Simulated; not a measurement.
# Run report: CH6FSn, molecular dynamics (part 1 of 3)

- system: CH6FSn, multiplicity 2
- method: UHF/def2-SVP

It belongs to a series of runs on one base structure; here: dynamics from the highest image of the converged band.

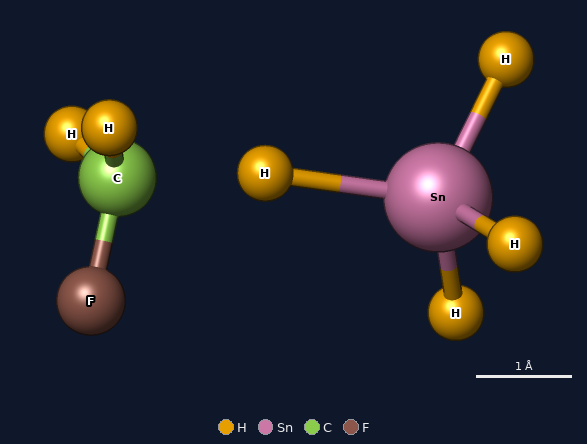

**Figure 1.** The structure as given in the input (ball-and-stick view, seen at a tilt). Sticks mark near contacts.

The input:
```yaml
crystal:
  periodic: [false, false, false]
  atoms:
    - { symbol: H, position_ang: [-0.218594, -0.122159, -0.149014] }
    - { symbol: Sn, position_ang: [0.821114, 1.420574, 0.073091] }
    - { symbol: C, position_ang: [-0.955969, -1.53513, -0.142697] }
    - { symbol: F, position_ang: [-0.285075, -2.256241, 0.751313] }
    - { symbol: H, position_ang: [2.482798, 1.007004, 0.048467] }
    - { symbol: H, position_ang: [0.510399, 2.548854, -1.180684] }
    - { symbol: H, position_ang: [0.448267, 2.151579, 1.577283] }
    - { symbol: H, position_ang: [-1.967445, -1.308024, 0.177519] }
    - { symbol: H, position_ang: [-0.835295, -1.906358, -1.155177] }
magnetization:
  spin_polarized: true
  initial_magnetization: 1
basis:
  gaussian: { orbitals: def2-SVP }
hamiltonian:
  xc: hf
md:
  timestep: 0.5
  n_steps: 200
  ensemble: nve
  temperature: 300.0
  initial_velocities: maxwell_boltzmann
  seed: 3776
```

Hardware: 2 threads of Intel Xeon @ 2.60GHz (Ice Lake), 24 GiB of memory available, shared host.

Run as:
```bash
dft run input.yaml --threads 2 --pin off --max-ram 3072MiB --backend cpu --events-out ev --progress --plain --runs-dir out
```

What the program printed:
```
Engine: dft, x86_64-unknown-linux-gnu
Functional definition: HF
  exchange = exact_x
  correlation = 0
1006 factors; integrals over basis functions are off by at most 3.5e-4 eV
mean field evaluation 1: about -9628.5997 eV, gradient 1.5e1 eV
mean field evaluation 2: about -9628.6841 eV, gradient 1.5e1 eV
mean field evaluation 4: about -9630.1678 eV, gradient 2.8e0 eV
mean field evaluation 8: about -9630.2756 eV, gradient 1.6e-1 eV
mean field -9630.27619213 eV, -353.9061224251 hartree, gradient 2.2e-5 eV, S^2 0.795712; 0 other end points of the search recorded, 0 dependent functions left out
the calculation of the forces begins
reference -9630.27619213 eV, -353.9061224251 hartree; 22, 21 occupied and 62, 63 virtual orbitals, 1006 factors
md step     0: t =     0.00 fs  T =   300.0 K  F+E_penalty+E_count = -9630.27619213 eV  E_kin = 0.271446 eV  conserved = -9630.00474613 eV  (49 SCF iters)
these checks for a lower state are left out or cut short: starts, cluster_reference, orbital_swaps, neighbouring_geometries, increment
1006 factors; integrals over basis functions are off by at most 3.4e-4 eV
mean field evaluation 16: about -9630.1602 eV, gradient 8.6e-1 eV
mean field -9630.26946080 eV, -353.9058750533 hartree, gradient 5.1e-5 eV, S^2 0.795402; 0 other end points of the search recorded, 0 dependent functions left out
the calculation of the forces begins
reference -9630.26946080 eV, -353.9058750533 hartree; 22, 21 occupied and 62, 63 virtual orbitals, 1006 factors
md step     1: t =     0.50 fs  T =   292.8 K  F+E_penalty+E_count = -9630.26946080 eV  E_kin = 0.264925 eV  conserved = -9630.00453627 eV  (42 SCF iters)
[... from here on the SCF iterations and repeated set-up lines of each step are left out, up to the last step ...]
md step     2: t =     1.00 fs  T =   273.7 K  F+E_penalty+E_count = -9630.25182097 eV  E_kin = 0.247648 eV  conserved = -9630.00417290 eV  (42 SCF iters)
md step     3: t =     1.50 fs  T =   248.6 K  F+E_penalty+E_count = -9630.22873134 eV  E_kin = 0.224943 eV  conserved = -9630.00378838 eV  (42 SCF iters)
md step     4: t =     2.00 fs  T =   224.0 K  F+E_penalty+E_count = -9630.20613386 eV  E_kin = 0.202651 eV  conserved = -9630.00348318 eV  (33 SCF iters)
md step     5: t =     2.50 fs  T =   205.0 K  F+E_penalty+E_count = -9630.18882611 eV  E_kin = 0.185512 eV  conserved = -9630.00331437 eV  (33 SCF iters)
md step     6: t =     3.00 fs  T =   194.7 K  F+E_penalty+E_count = -9630.17949705 eV  E_kin = 0.176196 eV  conserved = -9630.00330069 eV  (33 SCF iters)
md step     7: t =     3.50 fs  T =   193.4 K  F+E_penalty+E_count = -9630.17838962 eV  E_kin = 0.174959 eV  conserved = -9630.00343045 eV  (34 SCF iters)
md step     8: t =     4.00 fs  T =   198.7 K  F+E_penalty+E_count = -9630.18348339 eV  E_kin = 0.179817 eV  conserved = -9630.00366600 eV  (35 SCF iters)
md step     9: t =     4.50 fs  T =   206.9 K  F+E_penalty+E_count = -9630.19112546 eV  E_kin = 0.187182 eV  conserved = -9630.00394337 eV  (34 SCF iters)
md step    10: t =     5.00 fs  T =   213.2 K  F+E_penalty+E_count = -9630.19709978 eV  E_kin = 0.192930 eV  conserved = -9630.00417025 eV  (35 SCF iters)
md step    11: t =     5.50 fs  T =   214.3 K  F+E_penalty+E_count = -9630.19811088 eV  E_kin = 0.193871 eV  conserved = -9630.00424015 eV  (34 SCF iters)
md step    12: t =     6.00 fs  T =   209.3 K  F+E_penalty+E_count = -9630.19342495 eV  E_kin = 0.189351 eV  conserved = -9630.00407441 eV  (36 SCF iters)
md step    13: t =     6.50 fs  T =   201.5 K  F+E_penalty+E_count = -9630.18598122 eV  E_kin = 0.182289 eV  conserved = -9630.00369174 eV  (33 SCF iters)
md step    14: t =     7.00 fs  T =   197.5 K  F+E_penalty+E_count = -9630.18195714 eV  E_kin = 0.178703 eV  conserved = -9630.00325424 eV  (34 SCF iters)
md step    15: t =     7.50 fs  T =   204.7 K  F+E_penalty+E_count = -9630.18820663 eV  E_kin = 0.185192 eV  conserved = -9630.00301417 eV  (43 SCF iters)
md step    16: t =     8.00 fs  T =   226.9 K  F+E_penalty+E_count = -9630.20846666 eV  E_kin = 0.205315 eV  conserved = -9630.00315158 eV  (42 SCF iters)
md step    17: t =     8.50 fs  T =   262.0 K  F+E_penalty+E_count = -9630.24071323 eV  E_kin = 0.237081 eV  conserved = -9630.00363223 eV  (40 SCF iters)
md step    18: t =     9.00 fs  T =   302.2 K  F+E_penalty+E_count = -9630.27770032 eV  E_kin = 0.273473 eV  conserved = -9630.00422689 eV  (40 SCF iters)
md step    19: t =     9.50 fs  T =   337.9 K  F+E_penalty+E_count = -9630.31038164 eV  E_kin = 0.305705 eV  conserved = -9630.00467676 eV  (42 SCF iters)
md step    20: t =    10.00 fs  T =   361.4 K  F+E_penalty+E_count = -9630.33184670 eV  E_kin = 0.327005 eV  conserved = -9630.00484136 eV  (40 SCF iters)
md step    21: t =    10.50 fs  T =   370.1 K  F+E_penalty+E_count = -9630.33955873 eV  E_kin = 0.334830 eV  conserved = -9630.00472880 eV  (40 SCF iters)
md step    22: t =    11.00 fs  T =   365.7 K  F+E_penalty+E_count = -9630.33534973 eV  E_kin = 0.330914 eV  conserved = -9630.00443542 eV  (40 SCF iters)
md step    23: t =    11.50 fs  T =   353.6 K  F+E_penalty+E_count = -9630.32398700 eV  E_kin = 0.319913 eV  conserved = -9630.00407445 eV  (40 SCF iters)
md step    24: t =    12.00 fs  T =   340.0 K  F+E_penalty+E_count = -9630.31138823 eV  E_kin = 0.307653 eV  conserved = -9630.00373478 eV  (41 SCF iters)
md step    25: t =    12.50 fs  T =   331.2 K  F+E_penalty+E_count = -9630.30315168 eV  E_kin = 0.299678 eV  conserved = -9630.00347415 eV  (47 SCF iters)
md step    26: t =    13.00 fs  T =   331.8 K  F+E_penalty+E_count = -9630.30356535 eV  E_kin = 0.300236 eV  conserved = -9630.00332922 eV  (40 SCF iters)
md step    27: t =    13.50 fs  T =   344.4 K  F+E_penalty+E_count = -9630.31497966 eV  E_kin = 0.311653 eV  conserved = -9630.00332649 eV  (40 SCF iters)
md step    28: t =    14.00 fs  T =   369.1 K  F+E_penalty+E_count = -9630.33740804 eV  E_kin = 0.333929 eV  conserved = -9630.00347855 eV  (40 SCF iters)
md step    29: t =    14.50 fs  T =   403.0 K  F+E_penalty+E_count = -9630.36840527 eV  E_kin = 0.364640 eV  conserved = -9630.00376534 eV  (32 SCF iters)
md step    30: t =    15.00 fs  T =   441.4 K  F+E_penalty+E_count = -9630.40348316 eV  E_kin = 0.399370 eV  conserved = -9630.00411285 eV  (40 SCF iters)
md step    31: t =    15.50 fs  T =   478.5 K  F+E_penalty+E_count = -9630.43733440 eV  E_kin = 0.432939 eV  conserved = -9630.00439534 eV  (40 SCF iters)
md step    32: t =    16.00 fs  T =   509.8 K  F+E_penalty+E_count = -9630.46576506 eV  E_kin = 0.461280 eV  conserved = -9630.00448544 eV  (40 SCF iters)
md step    33: t =    16.50 fs  T =   534.0 K  F+E_penalty+E_count = -9630.48754369 eV  E_kin = 0.483200 eV  conserved = -9630.00434410 eV  (42 SCF iters)
md step    34: t =    17.00 fs  T =   553.4 K  F+E_penalty+E_count = -9630.50485408 eV  E_kin = 0.500767 eV  conserved = -9630.00408689 eV  (41 SCF iters)
md step    35: t =    17.50 fs  T =   572.0 K  F+E_penalty+E_count = -9630.52147950 eV  E_kin = 0.517543 eV  conserved = -9630.00393624 eV  (40 SCF iters)
md step    36: t =    18.00 fs  T =   591.8 K  F+E_penalty+E_count = -9630.53951827 eV  E_kin = 0.535466 eV  conserved = -9630.00405180 eV  (41 SCF iters)
md step    37: t =    18.50 fs  T =   610.8 K  F+E_penalty+E_count = -9630.55708658 eV  E_kin = 0.552702 eV  conserved = -9630.00438507 eV  (42 SCF iters)
md step    38: t =    19.00 fs  T =   623.7 K  F+E_penalty+E_count = -9630.56906661 eV  E_kin = 0.564356 eV  conserved = -9630.00471069 eV  (42 SCF iters)
md step    39: t =    19.50 fs  T =   625.1 K  F+E_penalty+E_count = -9630.57044115 eV  E_kin = 0.565636 eV  conserved = -9630.00480477 eV  (41 SCF iters)
md step    40: t =    20.00 fs  T =   613.5 K  F+E_penalty+E_count = -9630.55965838 eV  E_kin = 0.555064 eV  conserved = -9630.00459451 eV  (42 SCF iters)
md step    41: t =    20.50 fs  T =   592.0 K  F+E_penalty+E_count = -9630.53981118 eV  E_kin = 0.535640 eV  conserved = -9630.00417110 eV  (43 SCF iters)
md step    42: t =    21.00 fs  T =   567.7 K  F+E_penalty+E_count = -9630.51734272 eV  E_kin = 0.513639 eV  conserved = -9630.00370357 eV  (45 SCF iters)
md step    43: t =    21.50 fs  T =   548.3 K  F+E_penalty+E_count = -9630.49949566 eV  E_kin = 0.496153 eV  conserved = -9630.00334246 eV  (45 SCF iters)
md step    44: t =    22.00 fs  T =   540.2 K  F+E_penalty+E_count = -9630.49195566 eV  E_kin = 0.488787 eV  conserved = -9630.00316845 eV  (35 SCF iters)
md step    45: t =    22.50 fs  T =   546.3 K  F+E_penalty+E_count = -9630.49751691 eV  E_kin = 0.494324 eV  conserved = -9630.00319274 eV  (36 SCF iters)
md step    46: t =    23.00 fs  T =   566.3 K  F+E_penalty+E_count = -9630.51582853 eV  E_kin = 0.512445 eV  conserved = -9630.00338382 eV  (37 SCF iters)
md step    47: t =    23.50 fs  T =   597.0 K  F+E_penalty+E_count = -9630.54384707 eV  E_kin = 0.540153 eV  conserved = -9630.00369433 eV  (36 SCF iters)
md step    48: t =    24.00 fs  T =   632.8 K  F+E_penalty+E_count = -9630.57661239 eV  E_kin = 0.572545 eV  conserved = -9630.00406738 eV  (47 SCF iters)
md step    49: t =    24.50 fs  T =   667.3 K  F+E_penalty+E_count = -9630.60822465 eV  E_kin = 0.603798 eV  conserved = -9630.00442697 eV  (45 SCF iters)
md step    50: t =    25.00 fs  T =   694.5 K  F+E_penalty+E_count = -9630.63311008 eV  E_kin = 0.628435 eV  conserved = -9630.00467476 eV  (44 SCF iters)
md step    51: t =    25.50 fs  T =   710.5 K  F+E_penalty+E_count = -9630.64757325 eV  E_kin = 0.642858 eV  conserved = -9630.00471506 eV  (44 SCF iters)
md step    52: t =    26.00 fs  T =   714.7 K  F+E_penalty+E_count = -9630.65120837 eV  E_kin = 0.646692 eV  conserved = -9630.00451608 eV  (43 SCF iters)
md step    53: t =    26.50 fs  T =   710.7 K  F+E_penalty+E_count = -9630.64725524 eV  E_kin = 0.643085 eV  conserved = -9630.00417057 eV  (43 SCF iters)
md step    54: t =    27.00 fs  T =   704.2 K  F+E_penalty+E_count = -9630.64108097 eV  E_kin = 0.637202 eV  conserved = -9630.00387929 eV  (45 SCF iters)
md step    55: t =    27.50 fs  T =   699.9 K  F+E_penalty+E_count = -9630.63713890 eV  E_kin = 0.633318 eV  conserved = -9630.00382091 eV  (43 SCF iters)
md step    56: t =    28.00 fs  T =   698.9 K  F+E_penalty+E_count = -9630.63634778 eV  E_kin = 0.632348 eV  conserved = -9630.00399977 eV  (43 SCF iters)
md step    57: t =    28.50 fs  T =   698.3 K  F+E_penalty+E_count = -9630.63605164 eV  E_kin = 0.631820 eV  conserved = -9630.00423166 eV  (45 SCF iters)
md step    58: t =    29.00 fs  T =   694.5 K  F+E_penalty+E_count = -9630.63273718 eV  E_kin = 0.628441 eV  conserved = -9630.00429604 eV  (43 SCF iters)
md step    59: t =    29.50 fs  T =   686.6 K  F+E_penalty+E_count = -9630.62531946 eV  E_kin = 0.621212 eV  conserved = -9630.00410708 eV  (44 SCF iters)
md step    60: t =    30.00 fs  T =   677.2 K  F+E_penalty+E_count = -9630.61649176 eV  E_kin = 0.612733 eV  conserved = -9630.00375848 eV  (43 SCF iters)
md step    61: t =    30.50 fs  T =   671.9 K  F+E_penalty+E_count = -9630.61141457 eV  E_kin = 0.607979 eV  conserved = -9630.00343543 eV  (43 SCF iters)
md step    62: t =    31.00 fs  T =   676.0 K  F+E_penalty+E_count = -9630.61496862 eV  E_kin = 0.611678 eV  conserved = -9630.00329033 eV  (43 SCF iters)
md step    63: t =    31.50 fs  T =   691.9 K  F+E_penalty+E_count = -9630.62941774 eV  E_kin = 0.626049 eV  conserved = -9630.00336886 eV  (43 SCF iters)
md step    64: t =    32.00 fs  T =   718.4 K  F+E_penalty+E_count = -9630.65362353 eV  E_kin = 0.650006 eV  conserved = -9630.00361770 eV  (43 SCF iters)
md step    65: t =    32.50 fs  T =   751.3 K  F+E_penalty+E_count = -9630.68376838 eV  E_kin = 0.679828 eV  conserved = -9630.00394067 eV  (44 SCF iters)
md step    66: t =    33.00 fs  T =   785.3 K  F+E_penalty+E_count = -9630.71478734 eV  E_kin = 0.710534 eV  conserved = -9630.00425328 eV  (44 SCF iters)
md step    67: t =    33.50 fs  T =   814.8 K  F+E_penalty+E_count = -9630.74170405 eV  E_kin = 0.737203 eV  conserved = -9630.00450144 eV  (43 SCF iters)
md step    68: t =    34.00 fs  T =   835.4 K  F+E_penalty+E_count = -9630.76055177 eV  E_kin = 0.755902 eV  conserved = -9630.00464985 eV  (46 SCF iters)
md step    69: t =    34.50 fs  T =   844.7 K  F+E_penalty+E_count = -9630.76900767 eV  E_kin = 0.764344 eV  conserved = -9630.00466405 eV  (45 SCF iters)
md step    70: t =    35.00 fs  T =   842.6 K  F+E_penalty+E_count = -9630.76696001 eV  E_kin = 0.762447 eV  conserved = -9630.00451346 eV  (45 SCF iters)
md step    71: t =    35.50 fs  T =   831.9 K  F+E_penalty+E_count = -9630.75693584 eV  E_kin = 0.752732 eV  conserved = -9630.00420359 eV  (42 SCF iters)
md step    72: t =    36.00 fs  T =   817.9 K  F+E_penalty+E_count = -9630.74390916 eV  E_kin = 0.740092 eV  conserved = -9630.00381721 eV  (41 SCF iters)
md step    73: t =    36.50 fs  T =   807.3 K  F+E_penalty+E_count = -9630.73393835 eV  E_kin = 0.730426 eV  conserved = -9630.00351224 eV  (41 SCF iters)
md step    74: t =    37.00 fs  T =   804.9 K  F+E_penalty+E_count = -9630.73174546 eV  E_kin = 0.728304 eV  conserved = -9630.00344126 eV  (42 SCF iters)
md step    75: t =    37.50 fs  T =   812.1 K  F+E_penalty+E_count = -9630.73846278 eV  E_kin = 0.734827 eV  conserved = -9630.00363561 eV  (41 SCF iters)
md step    76: t =    38.00 fs  T =   825.9 K  F+E_penalty+E_count = -9630.75121425 eV  E_kin = 0.747253 eV  conserved = -9630.00396150 eV  (42 SCF iters)
md step    77: t =    38.50 fs  T =   840.9 K  F+E_penalty+E_count = -9630.76510833 eV  E_kin = 0.760897 eV  conserved = -9630.00421141 eV  (43 SCF iters)
md step    78: t =    39.00 fs  T =   853.3 K  F+E_penalty+E_count = -9630.77632608 eV  E_kin = 0.772075 eV  conserved = -9630.00425060 eV  (41 SCF iters)
md step    79: t =    39.50 fs  T =   862.1 K  F+E_penalty+E_count = -9630.78414949 eV  E_kin = 0.780049 eV  conserved = -9630.00410097 eV  (41 SCF iters)
md step    80: t =    40.00 fs  T =   869.6 K  F+E_penalty+E_count = -9630.79069979 eV  E_kin = 0.786791 eV  conserved = -9630.00390925 eV  (31 SCF iters)
md step    81: t =    40.50 fs  T =   878.7 K  F+E_penalty+E_count = -9630.79886270 eV  E_kin = 0.795053 eV  conserved = -9630.00380934 eV  (30 SCF iters)
md step    82: t =    41.00 fs  T =   891.1 K  F+E_penalty+E_count = -9630.81011345 eV  E_kin = 0.806243 eV  conserved = -9630.00387076 eV  (31 SCF iters)
md step    83: t =    41.50 fs  T =   905.6 K  F+E_penalty+E_count = -9630.82349241 eV  E_kin = 0.819437 eV  conserved = -9630.00405574 eV  (30 SCF iters)
md step    84: t =    42.00 fs  T =   919.3 K  F+E_penalty+E_count = -9630.83611208 eV  E_kin = 0.831835 eV  conserved = -9630.00427727 eV  (30 SCF iters)
md step    85: t =    42.50 fs  T =   928.3 K  F+E_penalty+E_count = -9630.84444560 eV  E_kin = 0.839986 eV  conserved = -9630.00445959 eV  (30 SCF iters)
md step    86: t =    43.00 fs  T =   929.4 K  F+E_penalty+E_count = -9630.84551049 eV  E_kin = 0.840946 eV  conserved = -9630.00456466 eV  (30 SCF iters)
md step    87: t =    43.50 fs  T =   920.6 K  F+E_penalty+E_count = -9630.83752562 eV  E_kin = 0.832943 eV  conserved = -9630.00458247 eV  (29 SCF iters)
md step    88: t =    44.00 fs  T =   901.4 K  F+E_penalty+E_count = -9630.82014963 eV  E_kin = 0.815643 eV  conserved = -9630.00450638 eV  (28 SCF iters)
md step    89: t =    44.50 fs  T =   873.4 K  F+E_penalty+E_count = -9630.79461302 eV  E_kin = 0.790288 eV  conserved = -9630.00432475 eV  (30 SCF iters)
md step    90: t =    45.00 fs  T =   839.8 K  F+E_penalty+E_count = -9630.76387636 eV  E_kin = 0.759842 eV  conserved = -9630.00403437 eV  (30 SCF iters)
md step    91: t =    45.50 fs  T =   805.6 K  F+E_penalty+E_count = -9630.73261358 eV  E_kin = 0.728952 eV  conserved = -9630.00366186 eV  (30 SCF iters)
md step    92: t =    46.00 fs  T =   777.3 K  F+E_penalty+E_count = -9630.70663453 eV  E_kin = 0.703322 eV  conserved = -9630.00331276 eV  (29 SCF iters)
md step    93: t =    46.50 fs  T =   760.6 K  F+E_penalty+E_count = -9630.69135567 eV  E_kin = 0.688237 eV  conserved = -9630.00311898 eV  (30 SCF iters)
md step    94: t =    47.00 fs  T =   758.8 K  F+E_penalty+E_count = -9630.68975265 eV  E_kin = 0.686567 eV  conserved = -9630.00318586 eV  (30 SCF iters)
md step    95: t =    47.50 fs  T =   770.6 K  F+E_penalty+E_count = -9630.70080097 eV  E_kin = 0.697295 eV  conserved = -9630.00350605 eV  (30 SCF iters)
md step    96: t =    48.00 fs  T =   791.0 K  F+E_penalty+E_count = -9630.71964421 eV  E_kin = 0.715700 eV  conserved = -9630.00394426 eV  (30 SCF iters)
md step    97: t =    48.50 fs  T =   812.8 K  F+E_penalty+E_count = -9630.73970635 eV  E_kin = 0.735415 eV  conserved = -9630.00429143 eV  (37 SCF iters)
md step    98: t =    49.00 fs  T =   830.3 K  F+E_penalty+E_count = -9630.75566363 eV  E_kin = 0.751237 eV  conserved = -9630.00442654 eV  (29 SCF iters)
md step    99: t =    49.50 fs  T =   841.0 K  F+E_penalty+E_count = -9630.76533340 eV  E_kin = 0.760970 eV  conserved = -9630.00436328 eV  (29 SCF iters)
md step   100: t =    50.00 fs  T =   845.8 K  F+E_penalty+E_count = -9630.76951537 eV  E_kin = 0.765291 eV  conserved = -9630.00422438 eV  (30 SCF iters)
md step   101: t =    50.50 fs  T =   846.7 K  F+E_penalty+E_count = -9630.77021344 eV  E_kin = 0.766077 eV  conserved = -9630.00413624 eV  (30 SCF iters)
md step   102: t =    51.00 fs  T =   845.1 K  F+E_penalty+E_count = -9630.76876331 eV  E_kin = 0.764621 eV  conserved = -9630.00414197 eV  (30 SCF iters)
md step   103: t =    51.50 fs  T =   841.0 K  F+E_penalty+E_count = -9630.76514876 eV  E_kin = 0.760953 eV  conserved = -9630.00419571 eV  (30 SCF iters)
md step   104: t =    52.00 fs  T =   833.8 K  F+E_penalty+E_count = -9630.75862584 eV  E_kin = 0.754402 eV  conserved = -9630.00422360 eV  (31 SCF iters)
md step   105: t =    52.50 fs  T =   822.9 K  F+E_penalty+E_count = -9630.74879998 eV  E_kin = 0.744615 eV  conserved = -9630.00418504 eV  (31 SCF iters)
md step   106: t =    53.00 fs  T =   809.2 K  F+E_penalty+E_count = -9630.73625430 eV  E_kin = 0.732173 eV  conserved = -9630.00408082 eV  (31 SCF iters)
```

Timing: the run behind this (9 atoms in its input) took 3.7 min of wall time on 2 threads of Intel Xeon at 2.6 GHz (Ice Lake). The machine was shared, so the time is rough. The program was a development build.
